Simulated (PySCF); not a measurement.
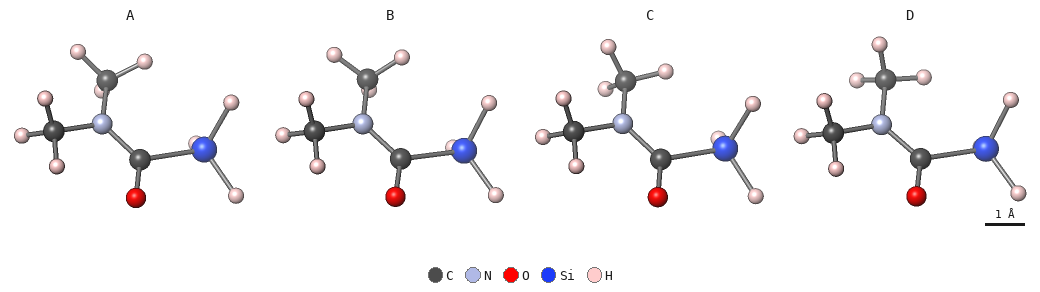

4 geometries from one relaxation of C$_{3}$H$_{9}$NOSi, in shuffled order. The picture is a ball-and-stick view, seen at a tilt.

The start comes from GFN2-xTB.

These are results of PySCF 2.14.0, density-fitted response routines, PBE0-D3(BJ)/def2-SVP geometry optimisation, gas phase, not measurements. 

**Order the frames from highest to lowest energy.**

B, A, C, D. They are steps 0, 6, 8, 19, at +12.2 kJ/mol, +4.65 kJ/mol, +2.35 kJ/mol relative to the last. The largest moves after the best rigid fit, 0.90 Å, are those of H atoms. By element the largest moves are H 0.90 Å, Si 0.11 Å, C 0.08 Å, N 0.06 Å, O 0.04 Å. Near-neighbour distances that change, for instance: H–Si 1.455 → 1.487 Å, H–Si 1.467 → 1.497 Å, C–Si 1.919 → 1.937 Å, C–N 1.351 → 1.367 Å. Among the angles between lasting bonds that change: C–Si–H 108.7° → 112.0°, N–C–H 108.8° → 111.3°. Among other motions, groups turn about C–N by about 55°. Over 19 geometry steps the energy falls by 12.2 kJ/mol.

Time and hardware: the PBE0-D3(BJ)/def2-SVP geometry optimisation behind this (15 atoms in its input) needed 2 min of wall time on one thread of Arm Neoverse V2, with a peak memory of 0.55 GiB. The host was shared with other jobs.
